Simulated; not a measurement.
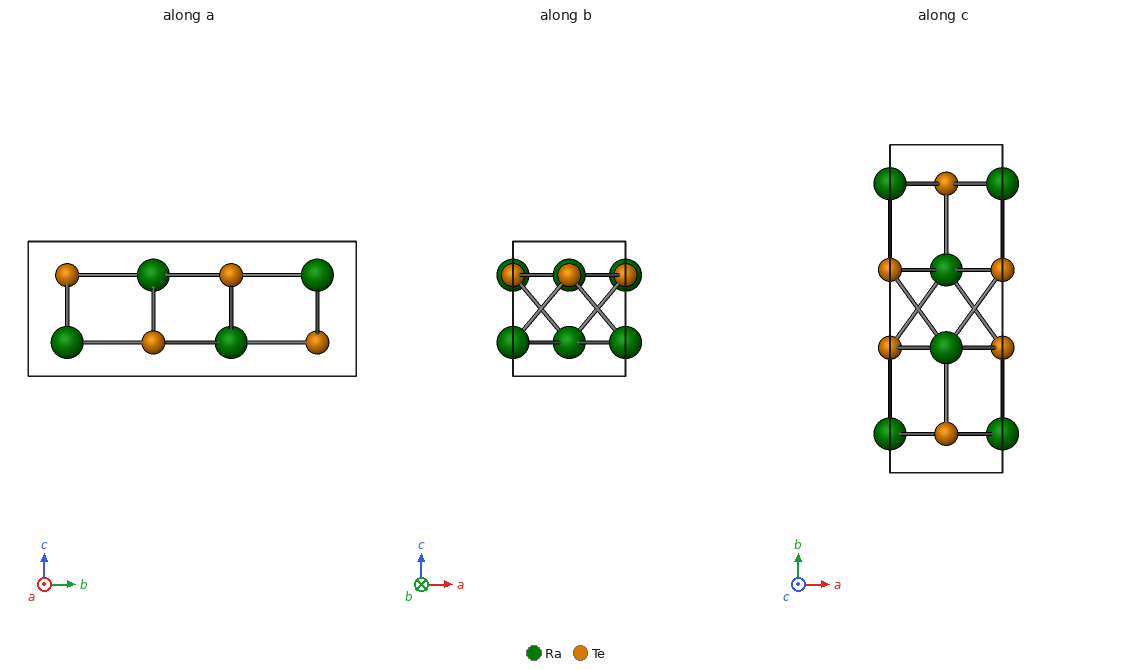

A ball-and-stick rendering, viewed along the a axis, along the b axis and along the c axis. The conventional unit cell is outlined; an atom on or near a face, edge or corner is repeated at each equivalent position.

Lattice parameters: a = 4.596 Å, b = 13.393 Å, c = 5.497 Å, α = 90.00°, β = 90.00°, γ = 90.00°.

> Set out the cell and atoms as a table of Wyckoff sites, with free fractional coordinates to two decimals.

Space group Cmcm (No. 63).
| atom | site | x | y | z |
| --- | --- | --- | --- | --- |
| Ra | 4c | 0.50 | 0.62 | 0.25 |
| Te | 4c | 0.50 | 0.88 | 0.25 |

The cell started as a structure type filled with these elements by a generator (whether the compound takes this form wasn't checked). The geometry comes from a coarse first relaxation with DFT PBEsol, scalar-relativistic, plane waves, PAW.

Run time: the PBEsol fixed-volume relaxation behind this (4 atoms in its input) took 8.8 s (wall time) on 4 threads (processor not recorded). The program was a development build.
